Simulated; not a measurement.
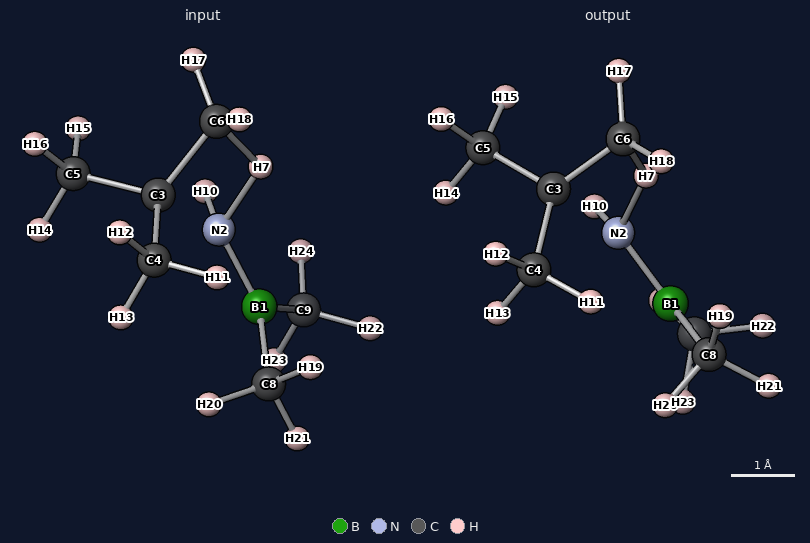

The structure of C$_{6}$H$_{16}$BN (coarse preliminary run) before (left) and after (right) a saddle-point search, at one scale.

A ball-and-stick model, seen from a free direction.

The reaction that was planned forms N2–H7 and breaks N2–C3, C6–H7 (atoms numbered from 1 in input order).

Level of theory: RKS PBE0-D4/def2-SVP.

Input
```yaml
crystal:
  periodic: [false, false, false]
  atoms:
    - {symbol: B, position_ang: [0.724588, 1.118195, 0.824049]}
    - {symbol: N, position_ang: [-0.425292, 0.519308, 0.223784]}
    - {symbol: C, position_ang: [-0.740920, -0.859843, -0.710056]}
    - {symbol: C, position_ang: [0.488733, -1.727196, -0.801410]}
    - {symbol: C, position_ang: [-1.230908, -0.374373, -2.056162]}
    - {symbol: C, position_ang: [-1.797813, -1.387001, 0.256588]}
    - {symbol: H, position_ang: [-1.259529, -0.297979, 0.925609]}
    - {symbol: C, position_ang: [2.128199, 0.399857, 0.939414]}
    - {symbol: C, position_ang: [0.518208, 2.526511, 1.516678]}
    - {symbol: H, position_ang: [-1.183725, 1.165716, 0.019722]}
    - {symbol: H, position_ang: [0.859478, -2.013903, 0.191413]}
    - {symbol: H, position_ang: [0.204980, -2.651685, -1.328907]}
    - {symbol: H, position_ang: [1.301875, -1.247383, -1.364088]}
    - {symbol: H, position_ang: [-0.443658, 0.146627, -2.622228]}
    - {symbol: H, position_ang: [-2.098173, 0.297322, -1.958973]}
    - {symbol: H, position_ang: [-1.559545, -1.245302, -2.645112]}
    - {symbol: H, position_ang: [-2.835946, -1.258997, -0.082502]}
    - {symbol: H, position_ang: [-1.612218, -2.403403, 0.627847]}
    - {symbol: H, position_ang: [2.052731, -0.466920, 1.619451]}
    - {symbol: H, position_ang: [2.505785, 0.008805, -0.016844]}
    - {symbol: H, position_ang: [2.891763, 1.070864, 1.360112]}
    - {symbol: H, position_ang: [0.856844, 2.499084, 2.566472]}
    - {symbol: H, position_ang: [1.167414, 3.268455, 1.017535]}
    - {symbol: H, position_ang: [-0.512870, 2.913042, 1.497708]}
basis:
  gaussian: {orbitals: def2-SVP}
hamiltonian: {xc: pbe0, dispersion: d4}
saddle:
  f_tol: 0.03
  max_steps: 150
  mode_guess:
    - [0.0000, 0.0000, 0.0000]
    - [-0.4261, 0.2137, 1.0660]
    - [-0.1862, -0.8136, -0.5509]
    - [0.0000, 0.0000, 0.0000]
    - [0.0000, 0.0000, 0.0000]
    - [-0.3881, -0.7853, -0.4824]
    - [1.0004, 1.3851, -0.0327]
    - [0.0000, 0.0000, 0.0000]
    - [0.0000, 0.0000, 0.0000]
    - [0.0000, 0.0000, 0.0000]
    - [0.0000, 0.0000, 0.0000]
    - [0.0000, 0.0000, 0.0000]
    - [0.0000, 0.0000, 0.0000]
    - [0.0000, 0.0000, 0.0000]
    - [0.0000, 0.0000, 0.0000]
    - [0.0000, 0.0000, 0.0000]
    - [0.0000, 0.0000, 0.0000]
    - [0.0000, 0.0000, 0.0000]
    - [0.0000, 0.0000, 0.0000]
    - [0.0000, 0.0000, 0.0000]
    - [0.0000, 0.0000, 0.0000]
    - [0.0000, 0.0000, 0.0000]
    - [0.0000, 0.0000, 0.0000]
    - [0.0000, 0.0000, 0.0000]
```

### Summarise the run.

The atom that moves furthest after the best rigid fit is H21 (1.41 Å). By element the largest moves are H 1.41 Å, C 0.75 Å, N 0.25 Å, B 0.15 Å. Among the contacts that change: N2–C3 1.695 → 2.129 Å, C3–C6 1.526 → 1.424 Å, N2–H7 1.363 → 1.412 Å, C6–H7 1.387 → 1.349 Å. Among the angles between lasting bonds that change: H7–C6–H18 119.9° → 111.5°, C4–C3–C6 113.9° → 120.7°, H7–C6–H17 115.1° → 110.0°. Among other motions, groups turn about B1–C8 by about 40°. The search converged after 67 steps with a largest force component of 0.0053 eV/Å and a curvature of −31.74 eV/Å² along the mode that it followed. The run took about 290 s of wall time on a shared GPU.

Hardware used: one NVIDIA H100 GPU, with 6 threads (processor not recorded). The GPU was shared, and the program was a development build.
